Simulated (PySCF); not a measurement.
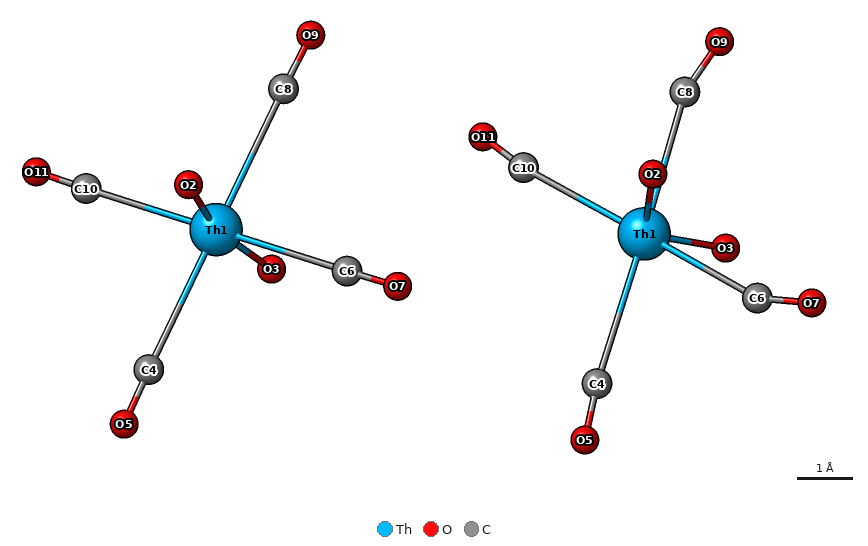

Two geometries of ThC4O6, drawn at one scale. One is the start of a relaxation, the other its converged end. The picture is a ball-and-stick view, seen at a tilt.

The calculation used RKS PBE0, Th Stuttgart RSC 1997 with ECP60, O def2-SVP, C def2-SVP; non-relativistic Hamiltonian with scalar-relativistic core potentials; density fitting (PySCF). Set-up: symmetry kept (Cs).

**Which one is relaxed?**

The right one is the relaxed one. The start is a saddle point found before, displaced along its imaginary mode. The energy falls by 0.222 eV in 42 geometry steps. The largest force component goes from 0.61 to 0.014 eV/Å. The atom that moves furthest after the best rigid fit is O11 (0.71 Å). Largest moves by element: O 0.71 Å, C 0.66 Å, Th 0.13 Å. Some distances before and after: Th1–C10 2.906 → 3.005 Å, Th1–C6 2.932 → 2.844 Å, Th1–C8 2.926 → 2.845 Å, Th1–O2 1.937 → 1.926 Å. Bond angles that change, for instance: O2–Th1–O3 163.5° → 121.4°, C6–Th1–C8 90.1° → 111.1°, Th1–C6–O7 179.2° → 158.1°. The run took 21 min on 4 threads of Arm Neoverse N1 (shared host), peak memory 4.5 GiB.
